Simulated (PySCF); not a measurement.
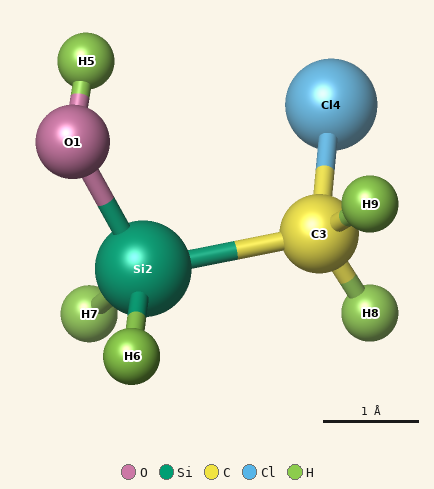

Figure 1. The structure (ball-and-stick view, seen at a tilt; atoms are numbered from 1 in the order of the input). Bond lengths as drawn: C–Cl 1.79 Å, C–H 1.09 Å, C–Si 1.92 Å, H–O 0.96 Å, H–Si 1.45 to 1.46 Å and O–Si 1.62 Å.

Run report: CH5ClOSi, excited-state calculation

- system: CH5ClOSi
- method: TDDFT B97-D/pcseg-1, vertical, gas phase, core orbitals frozen in the response (PySCF 2.14.0)

The run did not end well. The geometry comes from this level: GFN2-xTB.

Input:
```
{"job": {"kind": "uv", "xc": "B97-D", "basis": "pcseg-1", "nstates": 12, "ntriplets": 0, "tda": false, "scf": {"diis": false, "max_cycle": 89}}, "charge": 0, "multiplicity": 1}
O      1.702894     0.652307     0.197095
Si     0.660886    -0.583794     0.161777
C     -1.055497     0.029370    -0.428582
Cl    -1.599581     1.353394     0.646209
H      1.466010     1.498738     0.571429
H      1.225918    -1.476783    -0.838270
H      0.474277    -1.173192     1.485705
H     -1.823625    -0.737240    -0.386451
H     -1.037721     0.443194    -1.434091
```

The first line tells a small driver script what to run in PySCF; the rest is the geometry in Å.

Hardware: 1 CPU thread, shared host.

Launched with:
```bash
OMP_NUM_THREADS=1 python <driver script> task.json out
```

Log:
```
final grid: 72952 points
cycle   1  E = -865.8364819167  dE =  2.896e-01  |g| = 7.801e-01  |ddm| = 3.026e+00
cycle   2  E = -865.4153158519  dE =  4.212e-01  |g| = 1.631e+00  |ddm| = 2.486e+00
cycle   3  E = -864.7155311132  dE =  6.998e-01  |g| = 2.462e+00  |ddm| = 3.302e+00
cycle   4  E = -857.2086484676  dE =  7.507e+00  |g| = 3.966e+00  |ddm| = 1.388e+01
cycle   5  E = -793.4623695892  dE =  6.375e+01  |g| = 1.341e+01  |ddm| = 1.957e+01
cycle   6  E = -806.7845980789  dE = -1.332e+01  |g| = 7.139e+00  |ddm| = 1.892e+01
cycle   7  E = -769.4197852309  dE =  3.736e+01  |g| = 1.360e+01  |ddm| = 1.866e+01
cycle   8  E = -716.3094351673  dE =  5.311e+01  |g| = 9.875e+00  |ddm| = 2.233e+01
cycle   9  E = -584.8267693514  dE =  1.315e+02  |g| = 1.430e+01  |ddm| = 3.254e+01
cycle  10  E = -668.7661718289  dE = -8.394e+01  |g| = 7.441e+00  |ddm| = 4.189e+01
[... 69 cycles left out ...]
cycle  80  E = -667.7348580396  dE = -6.608e+01  |g| = 6.810e+00  |ddm| = 4.590e+01
cycle  81  E = -601.6576903562  dE =  6.608e+01  |g| = 9.947e+00  |ddm| = 4.590e+01
cycle  82  E = -667.7348580396  dE = -6.608e+01  |g| = 6.810e+00  |ddm| = 4.590e+01
cycle  83  E = -601.6576903562  dE =  6.608e+01  |g| = 9.947e+00  |ddm| = 4.590e+01
cycle  84  E = -667.7348580396  dE = -6.608e+01  |g| = 6.810e+00  |ddm| = 4.590e+01
cycle  85  E = -601.6576903562  dE =  6.608e+01  |g| = 9.947e+00  |ddm| = 4.590e+01
cycle  86  E = -667.7348580396  dE = -6.608e+01  |g| = 6.810e+00  |ddm| = 4.590e+01
cycle  87  E = -601.6576903562  dE =  6.608e+01  |g| = 9.947e+00  |ddm| = 4.590e+01
cycle  88  E = -667.7348580396  dE = -6.608e+01  |g| = 6.810e+00  |ddm| = 4.590e+01
cycle  89  E = -601.6576903562  dE =  6.608e+01  |g| = 9.947e+00  |ddm| = 4.590e+01
SCF not converged, last energy = -601.6576903562
```

What the run reported:

| quantity | value |
| --- | --- |
| outcome | not converged |
| total energy | −601.657690 hartree |
| HOMO | −90.19 eV |
| LUMO | −87.34 eV |
| dipole moment | 287.70 D |
| wall time | 40 s |
| peak memory | 0.39 GiB |

What went wrong:

Some settings of this run were drawn to be unusual or wrong. The run did not converge. At least one of its steps failed, so the values that rest on that step are not results.

Hardware used: one thread of Intel Xeon at 2.7 GHz. The machine was shared with other jobs.
